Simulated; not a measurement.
**HgW2I2O2, from a guessed structure to a relaxed one**

This structure for HgW2I2O2 is made up. Its elements were placed in a known structure type with a cell scaled to their sizes. What cell does the guess relax to, and how far off was it?

Main program and level: unnamed code; DFT, r2SCAN, plane-wave PAW, files of the set soft_1, scalar-relativistic, no spin, cell and ions relaxed at zero pressure; PAW set soft_1, in the first sound run; inputs show where later runs differ.

### Step 1. The structure

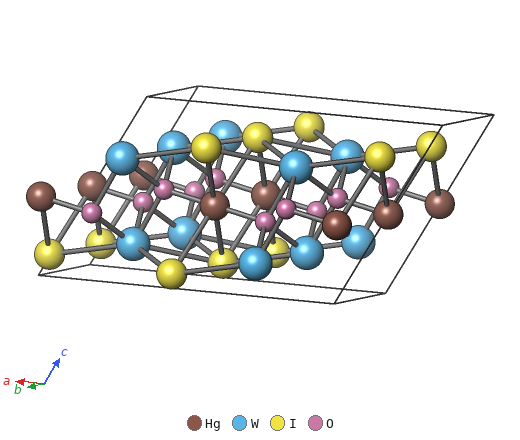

The cell as given, from a free direction (mercury brown, tungsten blue, iodine yellow, oxygen pink). 1×2×1 cells are drawn. This picture shows the conventional cell, with its axes. Some periodic images of atoms are drawn too.

### Step 2. Relaxation of the guess

The guessed cell has no reason to be at equilibrium. It is relaxed with the atoms, within the space group of the guess.

File input.yaml:

```yaml
crystal:
  lattice:
    - [6.224, -2.0735, 0.0]
    - [6.224, 2.0735, 0.0]
    - [-4.307654554, 0.0, 7.087633473]
  atoms:
    - { symbol: Hg, position: [0.0, 0.0, 0.5] }
    - { symbol: W, position: [0.8142, 0.8142, 0.7439] }
    - { symbol: W, position: [0.1858, 0.1858, 0.2561] }
    - { symbol: I, position: [0.4331, 0.4331, 0.1585] }
    - { symbol: I, position: [0.5669, 0.5669, 0.8415] }
    - { symbol: O, position: [0.1934, 0.1934, 0.5602] }
    - { symbol: O, position: [0.8066, 0.8066, 0.4398] }
kpoints:
  mp_grid: { grid: [7, 7, 4] }
scf:
  occupations: { method: fermi_dirac, width: 0.05 }
hamiltonian:
  xc: r2scan
  pseudopotentials: { kind: paw, paw: { folder: soft_1 } }
relax:
  f_tol: 0.015
  max_steps: 70
  cell: {}
output:
  forces: true
  stress: true
```

Run with:

```
dft run input.yaml --threads 4 --pin off --max-ram 10240MiB --backend cpu --events-out ev --progress --plain --runs-dir out
```

Numbers of over 12 decimals in the logs are rounded to 6 here.

The program printed:

```text
Engine: dft, x86_64-unknown-linux-gnu
Pseudopotentials: kind: paw
Pseudopotential: Hg, paw, valence charge 20, recommended cutoff 500 eV (meta_gga), soft_1/Hg.paw
Pseudopotential: W, paw, valence charge 14, recommended cutoff 500 eV (meta_gga), soft_1/W.paw
Pseudopotential: I, paw, valence charge 17, recommended cutoff 500 eV (meta_gga), soft_1/I.paw
Pseudopotential: O, paw, valence charge 6, recommended cutoff 500 eV (meta_gga), soft_1/O.paw
Functional definition: r2SCAN
  parameter k0 = 0.174
  parameter k1 = 0.065
  parameter a1 = 4.9479
  exchange = r2scan_x(k0 = k0, k1 = k1, a1 = a1)
  correlation = r2scan_c
Crystal: 7 atoms, lattice volume = 182.938 Å³
Basis set: ecut = 500 eV, 4621 PW (Γ), exchange–correlation on 192×192×256 points (64 copies of the dense FFT grid, shifted against one another)
Bands: 57, of which v1, the nominal top of the filled ones, is band 47 counted from 1 (46 counted from 0)
Symmetry: 4 space group operations
Space group: C2/m (ITA 12), of the structure as read, at distance tolerance 5.7e-5 Å
k-points: 60 of 196
Non-local potential: Hg, projectors of the file, l = 0: 3, l = 1: 2, l = 2: 2, l = 3: 1
Non-local potential: W, projectors of the file, l = 0: 3, l = 1: 2, l = 2: 2, l = 3: 1
Non-local potential: I, projectors of the file, l = 0: 2, l = 1: 2, l = 2: 2, l = 3: 1
Non-local potential: O, projectors of the file, l = 0: 2, l = 1: 2, l = 2: 1
PAW form: soft (Blöchl's): semilocal exchange-correlation on the pseudo side does not see the compensation charge
PAW frozen core: Hg, regenerated for the run's functional (the file was generated under x = pbe(κ = 0.804, μ = 0.219515), c = pbe(β = 0.066725))
PAW frozen core: W, regenerated for the run's functional (the file was generated under x = pbe(κ = 0.804, μ = 0.219515), c = pbe(β = 0.066725))
PAW frozen core: I, regenerated for the run's functional (the file was generated under x = pbe(κ = 0.804, μ = 0.219515), c = pbe(β = 0.066725))
PAW frozen core: O, regenerated for the run's functional (the file was generated under x = pbe(κ = 0.804, μ = 0.219515), c = pbe(β = 0.066725))
PAW one-centre angular grid: Hg, 590 points (default); XC on 160 Gauss nodes
PAW one-centre angular grid: W, 590 points (default); XC on 160 Gauss nodes
PAW one-centre angular grid: I, 590 points (default); XC on 160 Gauss nodes
PAW one-centre angular grid: O, 302 points (default); XC on 160 Gauss nodes
Initial density: superposition of atomic densities (chi_scale 0.1, normalization cell, long waves kept (reshape's long-wave potential 0.18 eV rms))
Initial wavefunctions: pseudopotential atomic-orbital guess
Functional: x = r2scan, c = r2scan; τ floored in thin density (d = 2e-4 eV/Å³)
SCF iter   1: F=—  HF=-50806.228081 eV  |F-HF|=—  |Δ(HF+E_count)|=         —  Δρ=5.61e-2  dr2=9.19e0  dr2_τ=2.54e-1  ethr=3.10e-3  ⟨swp⟩=7.8  Hψ=13351  notcnv=0
preconditioner: auto → LDOS  [metal: Δε(μ)=0.010 eV  Ē_g=7.012 eV  σ=0.050 eV  W_gap=0.05  n_scr=48 (ndim 8)  ℏωp=18.6 eV  f_vac=0.014  D(μ)=14.14/eV (n_scr^D=162)  β→1.0]
SCF iter   2: F=—  HF=-50805.811222 eV  |F-HF|=—  |Δ(HF+E_count)|=   4.17e-1  Δρ=5.93e-2  dr2=5.48e0  dr2_τ=8.76e-1  ethr=3.10e-3  ⟨swp⟩=4.9  Hψ=8419  notcnv=0
SCF iter   3: F=—  HF=-50804.773427 eV  |F-HF|=—  |Δ(HF+E_count)|=    1.04e0  Δρ=1.53e-2  dr2=3.59e-1  dr2_τ=3.04e-2  ethr=3.10e-3  ⟨swp⟩=3.0  Hψ=7740  notcnv=0
SCF iter   4: F=—  HF=-50804.762897 eV  |F-HF|=—  |Δ(HF+E_count)|=   1.05e-2  Δρ=9.87e-3  dr2=9.27e-2  dr2_τ=1.38e-2  ethr=3.81e-4  ⟨swp⟩=3.0  Hψ=4664  notcnv=0  defer=1
SCF iter   5: F=—  HF=-50804.775385 eV  |F-HF|=—  |Δ(HF+E_count)|=   1.25e-2  Δρ=5.43e-3  dr2=3.19e-2  dr2_τ=1.09e-3  ethr=9.86e-5  ⟨swp⟩=2.0  Hψ=3859  notcnv=0  defer=1
SCF iter   6: F=—  HF=-50804.784388 eV  |F-HF|=—  |Δ(HF+E_count)|=   9.00e-3  Δρ=4.41e-3  dr2=2.49e-2  dr2_τ=1.97e-3  ethr=3.39e-5  ⟨swp⟩=3.0  Hψ=6729  notcnv=0  defer=1
SCF iter   7: F=—  HF=-50804.783058 eV  |F-HF|=—  |Δ(HF+E_count)|=   1.33e-3  Δρ=1.88e-3  dr2=4.33e-3  dr2_τ=2.32e-4  ethr=2.65e-5  ⟨swp⟩=1.0  Hψ=3419  notcnv=0  defer=1
SCF iter   8: F=—  HF=-50804.785550 eV  |F-HF|=—  |Δ(HF+E_count)|=   2.49e-3  Δρ=1.01e-3  dr2=7.55e-4  dr2_τ=9.90e-5  ethr=4.61e-6  ⟨swp⟩=2.0  Hψ=5342  notcnv=0  defer=1
SCF iter   9: F=—  HF=-50804.786865 eV  |F-HF|=—  |Δ(HF+E_count)|=   1.32e-3  Δρ=8.92e-4  dr2=7.36e-4  dr2_τ=6.40e-5  ethr=8.03e-7  ⟨swp⟩=2.0  Hψ=6292  notcnv=0  defer=1
SCF iter  10: F=—  HF=-50804.788318 eV  |F-HF|=—  |Δ(HF+E_count)|=   1.45e-3  Δρ=5.06e-4  dr2=3.96e-4  dr2_τ=1.97e-5  ethr=7.83e-7  ⟨swp⟩=2.0  Hψ=6651  notcnv=0  defer=1
SCF iter  11: F=—  HF=-50804.788556 eV  |F-HF|=—  |Δ(HF+E_count)|=   2.38e-4  Δρ=2.99e-4  dr2=1.31e-4  dr2_τ=1.14e-5  ethr=4.21e-7  ⟨swp⟩=2.0  Hψ=6418  notcnv=0  defer=1
SCF iter  12: F=—  HF=-50804.788557 eV  |F-HF|=—  |Δ(HF+E_count)|=   5.56e-7  Δρ=1.47e-4  dr2=2.93e-5  dr2_τ=2.84e-6  ethr=1.39e-7  ⟨swp⟩=2.0  Hψ=6257  notcnv=0  defer=1
SCF iter  13: F=—  HF=-50804.788697 eV  |F-HF|=—  |Δ(HF+E_count)|=   1.40e-4  Δρ=5.38e-5  dr2=3.55e-6  dr2_τ=2.29e-7  ethr=3.11e-8  ⟨swp⟩=3.0  Hψ=6706  notcnv=0  defer=1
SCF iter  14: F=—  HF=-50804.788699 eV  |F-HF|=—  |Δ(HF+E_count)|=   1.72e-6  Δρ=2.77e-5  dr2=7.35e-7  dr2_τ=4.60e-8  ethr=3.78e-9  ⟨swp⟩=2.0  Hψ=6239  notcnv=0  defer=1
SCF iter  15: F=—  HF=-50804.788699 eV  |F-HF|=—  |Δ(HF+E_count)|=   7.63e-7  Δρ=2.06e-5  dr2=5.11e-7  dr2_τ=4.06e-8  ethr=7.82e-10  ⟨swp⟩=2.1  Hψ=5444  notcnv=0  defer=1
SCF iter  16: F=—  HF=-50804.788699 eV  |F-HF|=—  |Δ(HF+E_count)|=   4.09e-8  Δρ=1.23e-5  dr2=1.27e-7  dr2_τ=1.26e-8  ethr=5.43e-10  ⟨swp⟩=2.0  Hψ=5316  notcnv=0  defer=1
SCF iter  17: F=-50804.788700 eV  HF=-50804.788700 eV  |F-HF|=1.58e-8  |Δ(HF+E_count)|=   1.06e-7  Δρ=8.12e-6  dr2=7.38e-8  dr2_τ=6.96e-9  ethr=1.06e-10  ⟨swp⟩=5.0  Hψ=11787  notcnv=0
SCF 1 converged in 17 iterations: F = -50804.788700 eV  dr2 = 7.38e-8
  greatest PAW one-centre occupation: 1.002 electrons in one spin orbital (limit 2), on the Hg atom at site 0 (counted from 0), in its partial waves of l = 0
relax step   1: F+E_penalty+E_count = -50804.78869957 eV  Δ(F+E_penalty+E_count) = +0.000e0 eV  max|allowed force component| = 2.873e0 eV/Å  Δτ_max = 0.0000 Å  P = -15.354 GPa  Ω = 182.938 Å³  (17 SCF iters, dr2 threshold 1.00e-7 eV, accepted)
Crystal: 7 atoms, lattice volume = 160.859 Å³
Basis set: ecut = 500 eV, 4111 PW (Γ), exchange–correlation on 192×192×256 points (64 copies of the dense FFT grid, shifted against one another)
Initial density: handed on by an earlier stage of this run
Initial wavefunctions: those handed on with the density
[...]
relax step  36: F+E_penalty+E_count = -50818.63193357 eV  Δ(F+E_penalty+E_count) = +6.039e-3 eV  max|allowed force component| = 2.077e-1 eV/Å  Δτ_max = 0.0350 Å  P = +0.751 GPa  Ω = 183.149 Å³  energy of the carried Pulay correction = -5.821e-3 eV  (7 SCF iters, dr2 threshold 7.00e-7 eV, rejected (line search))
relax step  37: F+E_penalty+E_count = -50818.63970104 eV  Δ(F+E_penalty+E_count) = -1.728e-3 eV  max|allowed force component| = 3.337e-2 eV/Å  Δτ_max = 0.0174 Å  P = -0.044 GPa  Ω = 182.579 Å³  energy of the carried Pulay correction = -5.644e-3 eV  (11 SCF iters, accepted)
relax step  38: F+E_penalty+E_count = -50818.63989921 eV  Δ(F+E_penalty+E_count) = -1.982e-4 eV  max|allowed force component| = 2.508e-2 eV/Å  Δτ_max = 0.0041 Å  P = +0.034 GPa  Ω = 182.538 Å³  energy of the carried Pulay correction = -5.639e-3 eV  (7 SCF iters, dr2 threshold 6.96e-8 eV, accepted)
relax step  39: F+E_penalty+E_count = -50818.63996334 eV  Δ(F+E_penalty+E_count) = -6.413e-5 eV  max|allowed force component| = 5.581e-3 eV/Å  Δτ_max = 0.0028 Å  P = +0.006 GPa  Ω = 182.514 Å³  energy of the carried Pulay correction = -5.635e-3 eV  (6 SCF iters, dr2 threshold 3.93e-8 eV, accepted)
relax step  40: F+E_penalty+E_count = -50818.66096486 eV  Δ(F+E_penalty+E_count) = -2.100e-2 eV  max|allowed force component| = 7.139e-3 eV/Å  Δτ_max = 0.0000 Å  P = +0.134 GPa  Ω = 182.514 Å³  stress off target by 3.39e-1 GPa  SCF on the basis re-selected at this cell (its energy is not comparable with the rows above)  (9 SCF iters)
relax step  41: F+E_penalty+E_count = -50818.66563585 eV  Δ(F+E_penalty+E_count) = -4.671e-3 eV  max|allowed force component| = 2.528e-2 eV/Å  Δτ_max = 0.0338 Å  P = +0.149 GPa  Ω = 185.515 Å³  energy of the carried Pulay correction = -7.890e-4 eV  (8 SCF iters, dr2 threshold 2.87e-7 eV, accepted)
relax step  42: F+E_penalty+E_count = -50818.66726479 eV  Δ(F+E_penalty+E_count) = -1.629e-3 eV  max|allowed force component| = 9.193e-3 eV/Å  Δτ_max = 0.0307 Å  P = +0.056 GPa  Ω = 189.190 Å³  energy of the carried Pulay correction = -1.769e-3 eV  (8 SCF iters, dr2 threshold 1.96e-7 eV, accepted)
relax step  43: F+E_penalty+E_count = -50818.66718963 eV  Δ(F+E_penalty+E_count) = +7.517e-5 eV  max|allowed force component| = 2.126e-3 eV/Å  Δτ_max = 0.0037 Å  P = +0.003 GPa  Ω = 189.925 Å³  energy of the carried Pulay correction = -1.965e-3 eV  (7 SCF iters, dr2 threshold 2.03e-8 eV, accepted)
Basis set: ecut = 500 eV, 4841 PW (Γ), exchange–correlation on 320×320×384 points (64 copies of the dense FFT grid, shifted against one another)
iter 1 solved again at ethr=5.52e-7 eV; its pass at ethr=3.10e-3 eV (dr2=5.19e-4 eV) is discarded
SCF iter   1: F=—  HF=-50818.651266 eV  |F-HF|=—  |Δ(HF+E_count)|=         —  Δρ=5.06e-4  dr2=3.50e-5  dr2_τ=1.94e-5  ethr=5.52e-7  ⟨swp⟩=4.0  Hψ=23536  notcnv=0
preconditioner: auto → Resta (q_TF=auto, 2.427 Å⁻¹)  ε∞=4.9  [insulator: Δε(μ)=0.597 eV  Ē_g=9.587 eV  σ=0.050 eV  W_gap=0.99  n_scr=42 (ndim 8)  ℏωp=19.1 eV  f_vac=0.187  D(μ)=0.02/eV (n_scr^D=0)  ε∞_Penn≈4.9]
SCF iter   2: F=—  HF=-50818.667854 eV  |F-HF|=—  |Δ(HF+E_count)|=   1.66e-2  Δρ=2.56e-4  dr2=5.57e-6  dr2_τ=6.31e-5  ethr=3.72e-8  ⟨swp⟩=3.0  Hψ=7456  notcnv=0
SCF iter   3: F=—  HF=-50818.668911 eV  |F-HF|=—  |Δ(HF+E_count)|=   1.06e-3  Δρ=1.25e-4  dr2=1.77e-6  dr2_τ=1.50e-5  ethr=5.93e-9  ⟨swp⟩=2.9  Hψ=5080  notcnv=0
SCF iter   4: F=—  HF=-50818.669167 eV  |F-HF|=—  |Δ(HF+E_count)|=   2.55e-4  Δρ=1.33e-5  dr2=3.24e-7  dr2_τ=1.19e-7  ethr=1.88e-9  ⟨swp⟩=2.8  Hψ=5043  notcnv=0
SCF iter   5: F=—  HF=-50818.669168 eV  |F-HF|=—  |Δ(HF+E_count)|=   1.68e-6  Δρ=5.84e-6  dr2=1.42e-7  dr2_τ=7.19e-9  ethr=3.45e-10  ⟨swp⟩=2.0  Hψ=4887  notcnv=0
SCF iter   6: F=—  HF=-50818.669168 eV  |F-HF|=—  |Δ(HF+E_count)|=   1.74e-8  Δρ=2.86e-6  dr2=5.44e-8  dr2_τ=1.15e-9  ethr=1.51e-10  ⟨swp⟩=2.0  Hψ=4280  notcnv=0
SCF iter   7: F=—  HF=-50818.669168 eV  |F-HF|=—  |Δ(HF+E_count)|=   1.92e-8  Δρ=7.45e-7  dr2=4.01e-9  dr2_τ=1.21e-10  ethr=5.78e-11  ⟨swp⟩=2.0  Hψ=4597  notcnv=0
SCF iter   8: F=—  HF=-50818.669168 eV  |F-HF|=—  |Δ(HF+E_count)|=   1.47e-9  Δρ=2.23e-7  dr2=1.09e-10  dr2_τ=8.38e-12  ethr=4.27e-12  ⟨swp⟩=2.0  Hψ=4792  notcnv=0
SCF iter   9: F=-50818.669168 eV  HF=-50818.669168 eV  |F-HF|=0.00e0  |Δ(HF+E_count)|=  7.28e-11  Δρ=6.03e-8  dr2=8.63e-12  dr2_τ=1.08e-12  ethr=1.00e-12  ⟨swp⟩=5.0  Hψ=11639  notcnv=0
SCF 44 converged in 9 iterations: F = -50818.669168 eV  dr2 = 8.63e-12
relax step  44: F+E_penalty+E_count = -50818.66916833 eV  Δ(F+E_penalty+E_count) = -1.979e-3 eV  max|allowed force component| = 2.165e-3 eV/Å  Δτ_max = 0.0000 Å  P = -0.000 GPa  Ω = 189.925 Å³  stress off target by 1.33e-2 GPa  SCF on the basis re-selected at this cell (its energy is not comparable with the rows above)  (9 SCF iters)
basis re-selected at this cell: Δ(F+E_penalty+E_count) = -1.979e-3 eV, ΔP = -0.003 GPa vs the last step (what re-selecting the basis moved, of the pressure what is left beyond the Pulay correction that the steps carried, after the strain that the cell walked since its last selection, with what the two solves' SCF thresholds leave and, on support functions, any second-order correction that the steps lacked; it is no measure of the basis error at this ecutwfc). The dense FFT grid was sized anew with the basis: this SCF ran on 80×80×96 points, the steps before it on 72×72×90, so part of this shift can come from that change (see relax.cell in the input reference). [rest of the remark cut]
SCF converged after 9 iterations
Free energy (F): -50818.669168 eV
Harris-Foulkes:  -50818.669168 eV  (|F-HF|=0.00e0)
Internal energy: -50818.668861 eV  (E = F + TS)
E sigma→0 (E₀):  -50818.669015 eV
Entropy (-TS):   -0.000307 eV (-0.044 meV/atom)
Fermi energy:    7.952419 eV
--- Per-component energies (eV) ---
  E_band       = -1907.558925
  E_kinetic    = 2076.638130
  E_local      = -12653.120673  (includes V_loc(G=0)·N_el)
  E_nonlocal   = 371.165878
  E_hartree    = 5516.670114
  E_xc         = -1039.596307
  E_vxc        = -1217.543158  (∫ρ·V_xc dr)
  E_paw        = -37140.906370  (= ΣΔE_a)
  E_vpaw       = -1590.410163  (= ΣTr[D̂ρ^β])
  E_aug_tail   = -0.000787  (compensation charges beyond the density's cutoff)
  E_vtau       = 72.371804  (kinetic-family band-sum trace: ∫τ·v_τ [+ j·A + Jᵃ·Aᵃ] dr)
  E_ewald      = -7948.275759
  E_core_change = -1.243089  (= ΣΔE_core)
  E_smearing   = -0.000307  (= −TS)
  E_closure    = 0.000000  (closes the sum)
  Σ components = -50818.669168   (vs F -50818.669168, Δ=0.00e0)
--- Forces (eV/Å), atoms counted from 1 ---
  atom   1  Hg    -0.00000000    -0.00000000     0.00000000
  atom   2  W      0.00184234    -0.00000000    -0.00216472
  atom   3  W     -0.00184234     0.00000000     0.00216472
  atom   4  I      0.00101390     0.00000000    -0.00044804
  atom   5  I     -0.00101390    -0.00000000     0.00044804
  atom   6  O      0.00107390     0.00000000     0.00051719
  atom   7  O     -0.00107390    -0.00000000    -0.00051719
  max |Σ_I F_I| component: 1.08e-19 eV/Å
--- Stress (GPa, compression-positive) ---
       -0.000769      -0.000000      -0.012042
       -0.000000      -0.003399       0.000000
       -0.012047       0.000000       0.002986
  P = ⅓ Tr σ = -0.0004 GPa (-0.004 kbar)
--- Relaxed structure (41 steps of the walk, 39 accepted, 3 SCFs on fresh bases) ---
  F+E_penalty+E_count = -50818.66916833 eV   max|allowed force component| = 2.165e-3 eV/Å   (the final SCF, on the basis selected at the relaxed cell)
  cell:  # Å, volume = 189.9255 Å³
    - [9.891351, -1.688947, -2.322702]
    - [9.891351, 1.688947, -2.322702]
    - [-9.490839, -5.939299858239838e-17, 7.913013]
  atoms:
    - { symbol: Hg, position: [0.0, 0.0, 0.5] }
    - { symbol: W, position: [0.912840, 0.912840, 0.802844] }
    - { symbol: W, position: [0.087160, 0.087160, 0.197156] }
    - { symbol: I, position: [0.435933, 0.435933, 0.117994] }
    - { symbol: I, position: [0.564067, 0.564067, 0.882006] }
    - { symbol: O, position: [0.307170, 0.307170, 0.666846] }
    - { symbol: O, position: [0.692830, 0.692830, 0.333154] }
```

The job ended after 7.9 min (4 threads of INTEL XEON PLATINUM 8581C at 2.10GHz (Emerald Rapids), shared host; peak memory 3.9 GiB).

Step by step (22 of 44):

```tsv
step	energy less that of the first step (eV)	largest force component (eV/Å)	pressure (GPa)	volume (Å³)
1	0.0000	2.8729	-15.35	182.94
3	-5.5231	2.1355	2.73	144.48
5	-8.2049	1.2728	3.30	137.91
7	-9.4635	0.9781	-0.27	146.61
9	-10.4693	0.6775	0.93	146.12
11	-10.9699	0.5937	0.24	144.41
13	-11.0610	0.1802	-0.12	146.71
15	-11.2377	0.8467	0.87	145.65
17	-12.0663	0.8143	1.87	143.40
19	-12.2723	4.2655	3.08	156.50
21	-12.9920	0.2549	-0.59	155.33
24	-13.0597	0.0604	0.06	159.53
26	-13.0649	0.0119	0.04	161.06
28	-13.0650	0.0033	0.00	161.30
30	-13.5668	0.1378	1.14	166.53
32	-13.7664	0.2851	1.15	170.43
34	-13.8389	0.0388	0.30	176.52
36	-13.8432	0.2077	0.75	183.15
38	-13.8512	0.0251	0.03	182.54
40*	-13.8723	0.0071	0.13	182.51
42	-13.8786	0.0092	0.06	189.19
44*	-13.8805	0.0022	0.00	189.93
```

Relaxation steps marked * repeat the geometry before them on a plane-wave basis chosen anew for their cell, so energy and pressure can jump there. Other such steps can lie between the rows shown. Relaxation steps 19, 36 were tried and not accepted.

Forces are held to the 4 operations that the run works with; a distortion that breaks them can't arise in this run.

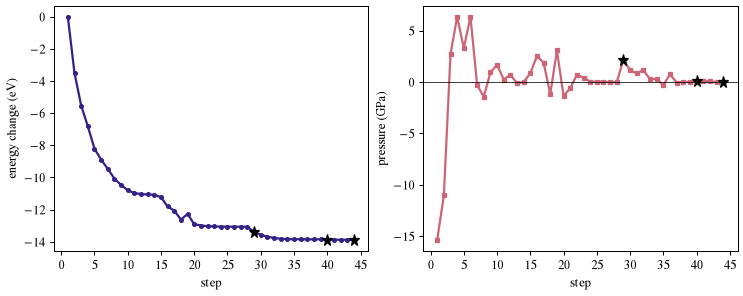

Energy and pressure along the relaxation. Stars mark steps on a basis chosen anew.

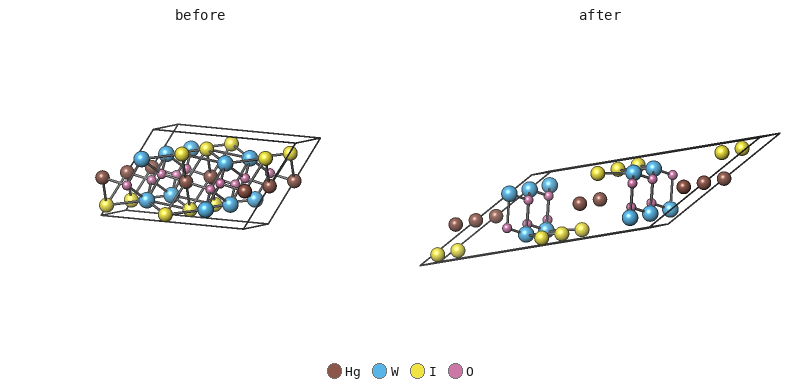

The structure before and after the relaxation, drawn at the same scale. Bonds to atoms that aren't drawn are left out.

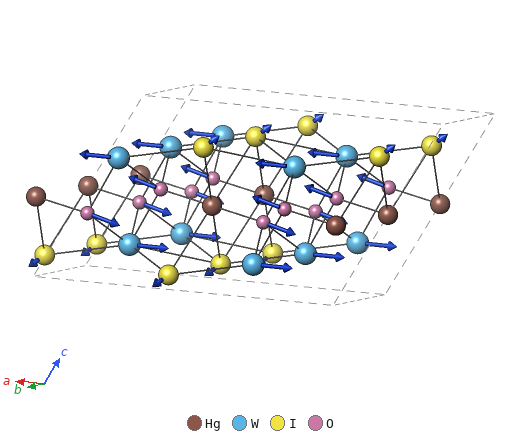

Displacements in the relaxation, scaled, measured against the changing cell; the longest in the cell stands for 1.39 Å. 1×2×1 conventional cells are drawn. Some periodic images of atoms are drawn too.

```tsv
cell as run	before	after	change
a (Å)	6.560	10.300	+57.0 %
b (Å)	6.560	10.300	+57.0 %
c (Å)	8.294	12.357	+49.0 %
α (°)	119.52	151.89	+27.1 %
β (°)	119.52	151.89	+27.1 %
γ (°)	36.85	18.88	-48.8 %
volume (Å³/atom)	26.13	27.13	+3.8 %
```

The atoms that moved most (Å, as changes of fractional coordinates times the final cell):

```tsv
atom	dx	dy	dz	length
W3	-1.392	0.000	-0.008	1.392
W2	1.392	0.000	0.008	1.392
O6	1.239	0.000	0.315	1.278
O7	-1.239	0.000	-0.315	1.278
I5	-0.440	0.000	0.334	0.553
I4	0.440	0.000	-0.334	0.553
```

This step gave:

```yaml
free_energy: -50818.6692 eV
energy_at_zero_smearing: -50818.6690 eV
fermi_energy: 7.952 eV
gap_by_band_count: 0.5963 eV
electrons: 94
symmetry_operations: 4
pressure: -3.94e-4 GPa
```

Shortest distances by pair of elements, guess and relaxed (not always the same contact):

```tsv
pair	guess (Å)	relaxed (Å)
O–W	2.474	1.958
W–W	4.063	2.329
I–W	3.494	2.807
O–O	2.957	2.850
I–O	3.832	3.082
```

The relaxation ends with a largest force component of 0.0022 eV/Å and a pressure of 0.00 GPa.

(Part 1 of 2 ends here.)

[Logs are printed without paths, hosts, clocks, repeated set-up lines and the standing remarks that a program may print on its own settings, such as how far it seeks lower states.]

[Hosts, paths, dates, database ids (printed as entryN), source tags and the programs' standing remarks are cut or masked in the printed files.]
